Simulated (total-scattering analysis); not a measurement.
# Nearest neighbours in liquid Mo

The sample is liquid Mo at 3580 K, 600 atoms in a periodic box. The method: classical molecular dynamics, SNAP potential (Zuo et al., J. Phys. Chem. A 124, 731 (2020)). The density is 10.44 g/cm³, the mean pressure 40.1 GPa. All curves are averages over 8.0 ps. How it was made: 600 atoms placed at random at 9.37 g/cm³, melted at 3910 K for 8 ps, cooled at 100 K/ps.

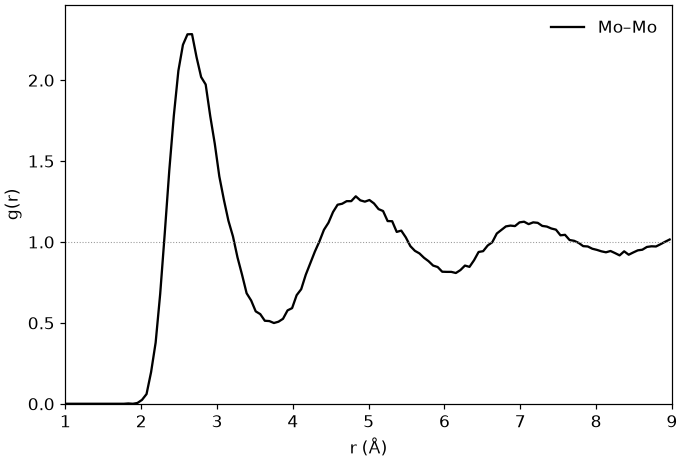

The Mo–Mo curve has its first peak at 2.64 Å and its first minimum at 3.76 Å. Counting up to there gives 13.83 Mo atoms around each Mo. g(r) doesn't fall to zero there (it stays at 0.51), so the count depends somewhat on where the shell is taken to end. At larger r the curves settle towards 1, since the order is only local.

Values given without a source come from calculations.

Cost of the run (LAMMPS, dynamics of 13213 steps in all, Mo, 600 atoms): 8.6 min of wall time on 1 thread of Arm Neoverse V1, shared host.
